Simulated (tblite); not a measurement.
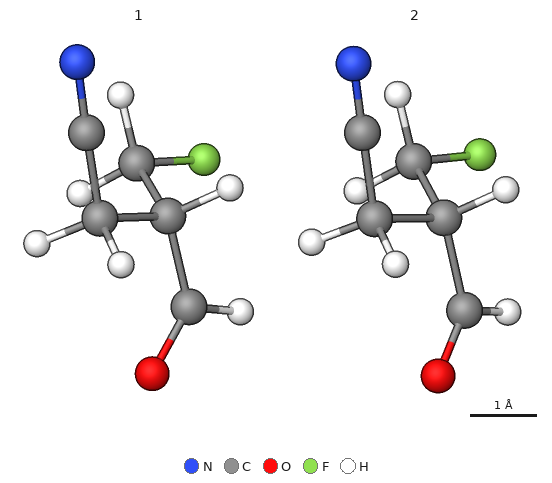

Two geometries of C5H6FNO, drawn at one scale. One is the start of a relaxation, the other its converged end. The picture is a ball-and-stick view, seen from a free direction.

The calculation used GFN2-xTB geometry optimisation, gas phase in tblite 0.8.0. 

Which of the two is the end point?

Answer. Structure 2 is the relaxed one. After 60 geometry steps the energy has fallen by 16.2 kJ/mol. The largest move after the best rigid fit is that of the O atom, 0.20 Å. Largest moves by element: O 0.20 Å, H 0.16 Å, N 0.08 Å, F 0.07 Å, C 0.06 Å. Some distances before and after: C–O 1.237 → 1.196 Å, C–N 1.176 → 1.143 Å, C–C 1.502 → 1.515 Å, C–C 1.449 → 1.440 Å. Bond angles that change, for instance: C–C–H 116.6° → 113.0°, C–C–C 106.7° → 110.1°, C–C–H 112.9° → 110.8°.

Cost: the GFN2-xTB geometry optimisation behind this (14 atoms in its input) took 0.46 s on one thread of Arm Neoverse N1, with a peak memory of 0.18 GiB. The host was shared, so the time is rough.
